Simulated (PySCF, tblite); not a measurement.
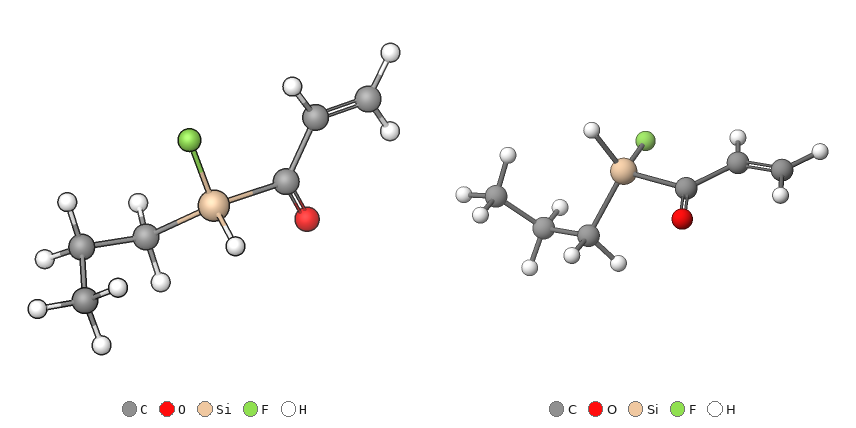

The same structure drawn twice, from different directions.

The geometry was computed by an optimisation with GFN2-xTB. A GFN2-xTB frequency run at this geometry shows a minimum.

What does the picture show?

It has 20 atoms: 6 carbon, 11 hydrogen, 1 fluorine, 1 oxygen and 1 silicon (C₆H₁₁FOSi). As SMILES it reads `C=CC(=O)[Si@@H](F)CCC`. It has no ring. Among its groups: alkene, Si–H bond. The point group is C1. Coordination: 3 C trigonal planar; 1 Si tetrahedral; 3 C tetrahedral.

The parts below concern this one geometry. Atoms keep their numbers from picture to picture.

**Shape**

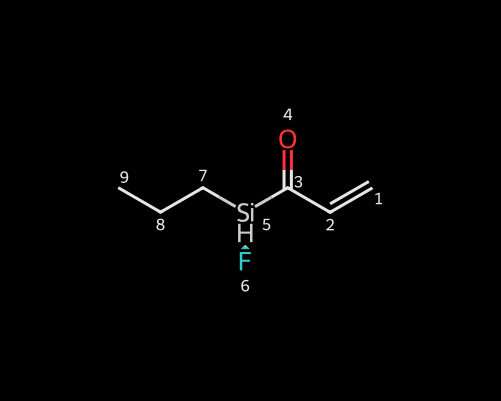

A structural formula, with wedges where it has stereocentres; small numbers name the atoms. The configuration is that of a computed structure (GFN2-xTB).

Assign CIP descriptors.

Si5: S.

**Electronic properties**

A GFN2-xTB frequency run at this geometry shows a minimum. Method: PBE0/pcSseg-1, gas phase (PySCF 2.14.0).

Predict the main results.

- dipole moment: 0.78 D
- HOMO energy (Kohn–Sham orbital): −6.97 eV
- LUMO energy (Kohn–Sham orbital): −2.21 eV
- HOMO–LUMO gap: 4.75 eV

**Quadrupole coupling**

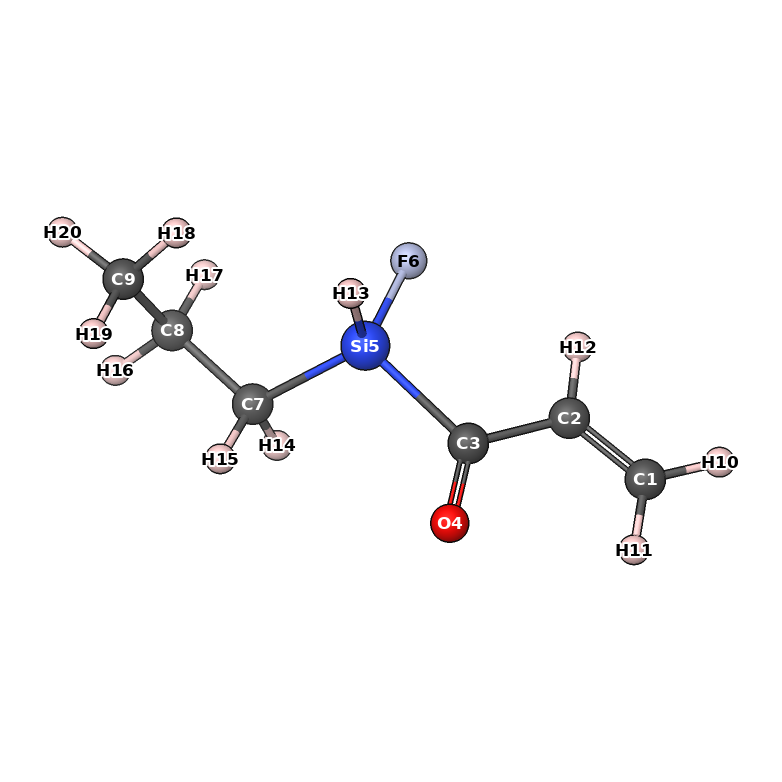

A GFN2-xTB frequency run at this geometry shows a minimum. Electric field gradients from the ground-state density, PBE0/pcSseg-1 (PySCF 2.14.0), non-relativistic apart from any core potentials.

Give the largest field-gradient component, the quadrupole coupling constant and the asymmetry for 17O at O4 (Q = −25.6 mb), 2H at H10 (Q = 2.86 mb), 2H at H11 (Q = 2.86 mb).

```
atom  V_zz (a.u.)  e²qQ/h (MHz)     η
  O4       −2.001         12.04  0.50
 H10        0.334         0.224  0.01
 H11        0.325         0.218  0.01
```

**NMR shielding**

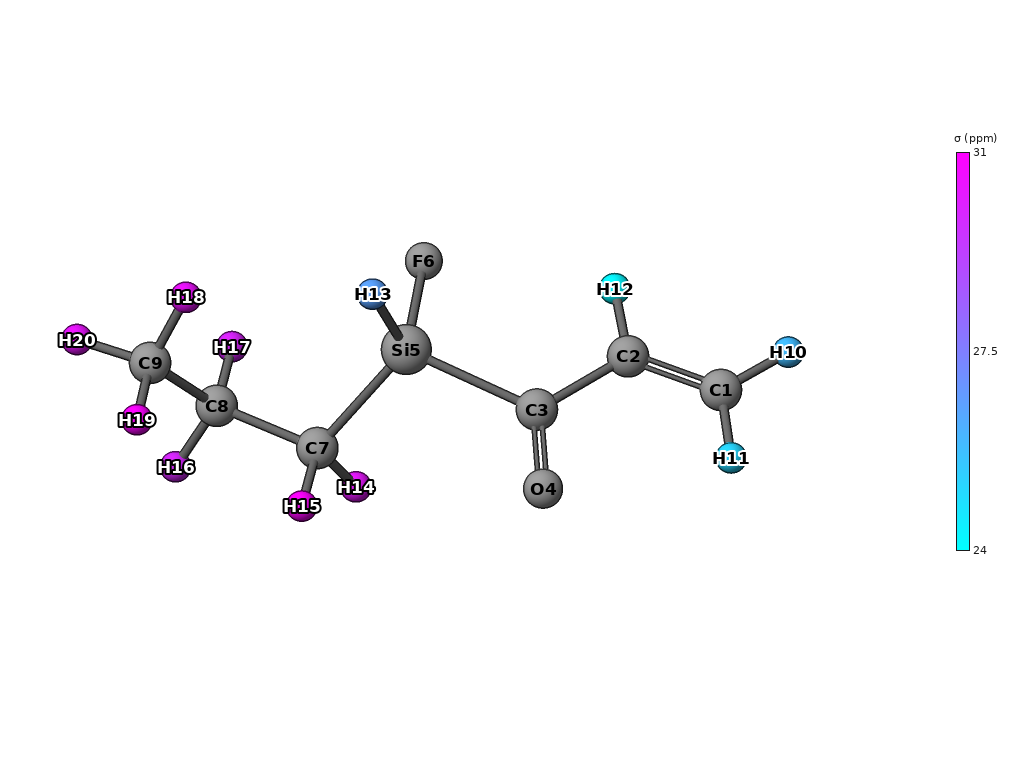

Atoms are coloured by their isotropic NMR shieldings (H only, the others grey). A GFN2-xTB frequency run at this geometry shows a minimum. Method: GIAO PBE0/pcSseg-1 NMR shielding, non-relativistic, gas phase (PySCF 2.14.0).

Which H atom is the most shielded (lowest chemical shift)?

H15 (30.92 ppm).

Which H atom is the least shielded (highest chemical shift)?

H12 (24.24 ppm).

How wide is the range of H shifts?

6.68 ppm.

Give the isotropic NMR shieldings of the H atoms atom by atom.

```
atom  σ (ppm)
 H10    25.86
 H11    25.10
 H12    24.24
 H13    26.53
 H14    30.32
 H15    30.92
 H16    29.91
 H17    29.99
 H18    30.47
 H19    30.88
 H20    30.39
```

**Bond orders**

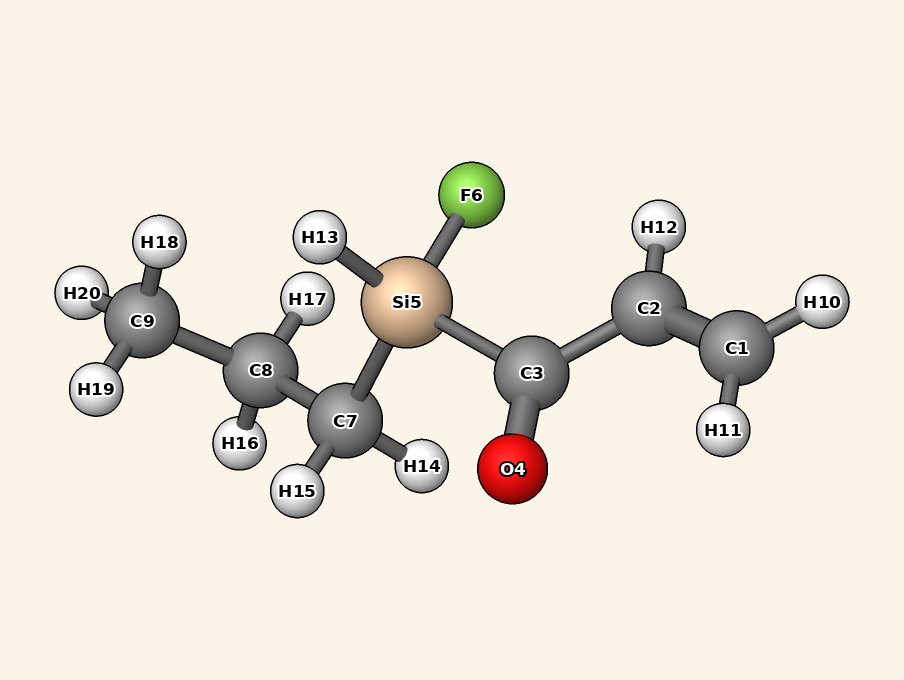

The thickness of each stick grows with its Mayer bond order. A GFN2-xTB frequency run at this geometry shows a minimum. Computed with PBE0/pcSseg-1 (PySCF 2.14.0).

Which bond between heavy atoms has the lowest Mayer bond order?

C3–Si5, 0.80, at 1.923 Å.

List the Mayer bond orders of C1–C2, C2–C3, C3–O4, C3–Si5, Si5–F6, Si5–C7, C7–C8, C8–C9 (bonds between heavy atoms, one of each equivalent set).

| bond | Mayer order | length (Å) |
| --- | --- | --- |
| C1–C2 | 1.92 | 1.328 |
| C2–C3 | 0.98 | 1.479 |
| C3–O4 | 1.91 | 1.218 |
| C3–Si5 | 0.80 | 1.923 |
| Si5–F6 | 0.89 | 1.626 |
| Si5–C7 | 0.93 | 1.896 |
| C7–C8 | 1.03 | 1.531 |
| C8–C9 | 1.05 | 1.522 |

The geometry is semi-empirical. Around Si such bond lengths and angles can be off by a tenth of an ångström or more and by several degrees, and values that hang on the shape move with them.

Wall-clock times with 20 atoms in the input: PBE0/pcSseg-1 NMR shielding in PySCF, 86 s, on one thread of Arm Neoverse N1. The hosts were shared with other jobs, which can slow a run.
